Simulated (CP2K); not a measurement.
# [MoSF4]− (SMILES [F][Mo-]([F])([F])([F])=[S]): GFN1-xTB

What is the energy difference between two shapes of [MoSF4]− at GFN1-xTB? 

The calculation is run with CP2K 2026.2.

3 further runs of the same task are left out: 1 that didn't finish, 2 set aside as unsound or not needed.

## (1) The structure to begin with

[MoSF4]− has 6 atoms, charge -1, and is taken as a doublet. As SMILES, `[F][Mo-]([F])([F])([F])=[S]`. Geometry: a GFN2-xTB relaxation, a rough one for these elements and not checked as a minimum.

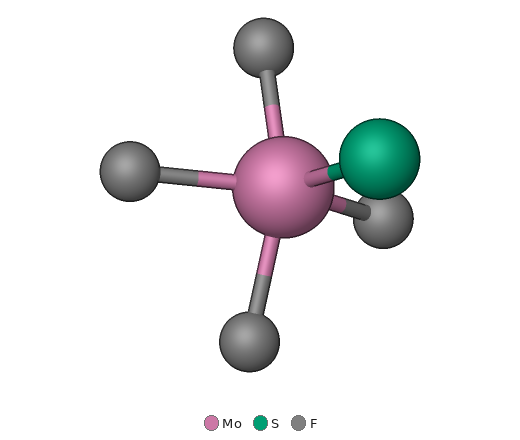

The structure, seen from a chosen angle (molybdenum pink, sulfur teal, fluorine grey).

## (2) A single-point energy at GFN1-xTB

File run.inp:

```
&GLOBAL
    PROJECT_NAME run
    RUN_TYPE ENERGY
    PRINT_LEVEL MEDIUM
&END GLOBAL

&FORCE_EVAL
    METHOD QUICKSTEP
    &DFT
        CHARGE -1
        MULTIPLICITY 2
        UKS T
        &QS
            METHOD XTB
            EPS_DEFAULT 1.0E-10
            &XTB
                GFN_TYPE 1
                CHECK_ATOMIC_CHARGES F
            &END XTB
        &END QS
        &POISSON
            PERIODIC NONE
            POISSON_SOLVER ANALYTIC
        &END POISSON
        &SCF
            SCF_GUESS ATOMIC
            EPS_SCF 1.0E-06
            MAX_SCF 80
            &DIAGONALIZATION
                ALGORITHM STANDARD
            &END DIAGONALIZATION
            &MIXING
                METHOD BROYDEN_MIXING
                ALPHA 0.2
                NBUFFER 8
            &END MIXING
        &END SCF
        &PRINT
            &MOMENTS
                PERIODIC F
                REFERENCE COM
                MAX_MOMENT 1
            &END MOMENTS
            &MO ON
                ENERGIES T
                OCCUPATION_NUMBERS T
                NDIGITS 6
                &EACH
                    QS_SCF 0
                &END EACH
                ADD_LAST NUMERIC
            &END MO
            &HIRSHFELD OFF
            &END HIRSHFELD
        &END PRINT
    &END DFT
    &SUBSYS
        &CELL
            ABC 13.6 13.6 12.8
            PERIODIC NONE
        &END CELL
        &COORD
            Mo    -0.000450    -0.000240     0.038120
            S      0.005450    -0.008250     2.190340
            F      1.819090     0.014360    -0.560540
            F     -0.013640     1.821970    -0.550480
            F     -1.820450    -0.009180    -0.553680
            F      0.010010    -1.818650    -0.563770
        &END COORD
        &TOPOLOGY
            &CENTER_COORDINATES
            &END CENTER_COORDINATES
        &END TOPOLOGY
    &END SUBSYS
&END FORCE_EVAL
```

On the command line:

```bash
$ OMP_NUM_THREADS=1 cp2k.psmp -i run.inp -o run.out
```

The log of the run:

```text
CP2K| version string:                                       CP2K version 2026.2
[...]
 GLOBAL| Method name                                                        CP2K
[...]
 GLOBAL| Run type                                                         ENERGY
[...]
                             - Atoms:                                          6
[...]
                             - Spherical basis functions:                     34
[...]
 Number of electrons:                                                         21
[...]
     1 NoMix/Diag. 0.20E+00    0.0     0.64238665       -26.3906723961 -2.64E+01
[...]
    29 Broy./Diag. 0.20E+00    0.0     0.00000049       -26.7913991325 -3.38E-06
  *** SCF run converged in    29 steps ***
[...]
 TB_DIPOLE| Moment [Debye]         -0.00416511      -0.00669424       1.80552295
 TB_DIPOLE| Derivative [a.u.]       0.00000000       0.00000000       0.00000000
[...]
 ENERGY| Total FORCE_EVAL ( QS ) energy [hartree]            -26.791399132509362
[...]
```

Run time: 1.6 s. Hardware: 1 thread of Intel Xeon Platinum 8259CL at 2.50GHz (Skylake/Cascade Lake), shared host; peak memory 0.19 GiB.

## (3) The distorted shape at the same level

File mol.inp:

```
&GLOBAL
  PROJECT_NAME mol
  RUN_TYPE ENERGY
  PRINT_LEVEL MEDIUM
&END GLOBAL

&FORCE_EVAL
  METHOD Quickstep
  &DFT
    CHARGE -1
    MULTIPLICITY 2
    UNRESTRICTED_KOHN_SHAM T
    &QS
      METHOD XTB
      EPS_DEFAULT 1.0E-10
      &XTB
        GFN_TYPE 1
        CHECK_ATOMIC_CHARGES F
      &END XTB
    &END QS
    &POISSON
      PERIODIC NONE
      POISSON_SOLVER ANALYTIC
    &END POISSON
    &SCF
      SCF_GUESS ATOMIC
      EPS_SCF 1.0E-06
      MAX_SCF 80
      &DIAGONALIZATION
        ALGORITHM STANDARD
      &END DIAGONALIZATION
      &MIXING
        METHOD BROYDEN_MIXING
        ALPHA 0.2
        NBUFFER 8
      &END MIXING
    &END SCF
    &PRINT
      &MOMENTS
        PERIODIC F
        REFERENCE COM
        MAX_MOMENT 1
      &END MOMENTS
      &MO ON
        ENERGIES T
        OCCUPATION_NUMBERS T
        NDIGITS 6
        &EACH
          QS_SCF 0
        &END EACH
        ADD_LAST NUMERIC
      &END MO
      &HIRSHFELD OFF
      &END HIRSHFELD
    &END PRINT
  &END DFT
  &SUBSYS
    &CELL
      ABC 13.6 13.6 12.8
      PERIODIC NONE
    &END CELL
    &COORD
      Mo     0.027970     0.003253     0.037269
      S      0.001632     0.004678     2.185215
      F      1.813184     0.009659    -0.544226
      F     -0.053986     1.803394    -0.552296
      F     -1.829933     0.001387    -0.570476
      F     -0.029825    -1.835711    -0.534618
    &END COORD
    &TOPOLOGY
      &CENTER_COORDINATES
      &END CENTER_COORDINATES
    &END TOPOLOGY
  &END SUBSYS
&END FORCE_EVAL
```

On the command line:

```bash
$ OMP_NUM_THREADS=1 cp2k.psmp mol.inp > mol.out
```

The log of the run:

```text
CP2K| version string:                                       CP2K version 2026.2
[...]
 GLOBAL| Method name                                                        CP2K
[...]
 GLOBAL| Run type                                                         ENERGY
[...]
                             - Atoms:                                          6
[...]
                             - Spherical basis functions:                     34
[...]
 Number of electrons:                                                         21
[...]
     1 NoMix/Diag. 0.20E+00    0.0     0.64104182       -26.3911083209 -2.64E+01
[...]
    51 Broy./Diag. 0.20E+00    0.0     0.00000069       -26.7904964631  3.51E-07
  *** SCF run converged in    51 steps ***
[...]
 TB_DIPOLE| Moment [Debye]          0.52740945       0.11857333       1.77131561
 TB_DIPOLE| Derivative [a.u.]       0.00000000       0.00000000       0.00000000
[...]
 ENERGY| Total FORCE_EVAL ( QS ) energy [hartree]            -26.790496463090442
[...]
```

It took 1.7 s on 1 thread of Intel Xeon Platinum 8259CL at 2.50GHz (Skylake/Cascade Lake), shared host; peak memory 0.19 GiB.

## (4) What came out

At GFN1-xTB:

```
                                           quantity         value
                          first shape: total energy  -26.79140 Eh
    first shape: HOMO energy (highest over α and β)      -3.93 eV
                     first shape: dispersion energy  -5.58 kJ/mol
                      distorted shape: total energy  -26.79050 Eh
distorted shape: HOMO energy (highest over α and β)      -3.90 eV
                 distorted shape: dispersion energy  -5.58 kJ/mol
             energy change with the atoms displaced      0.025 eV
```

In words: With the atoms displaced the energy rises by 0.02 eV (2.4 kJ/mol). The first shape isn't relaxed at this level, so the change isn't measured from a minimum.
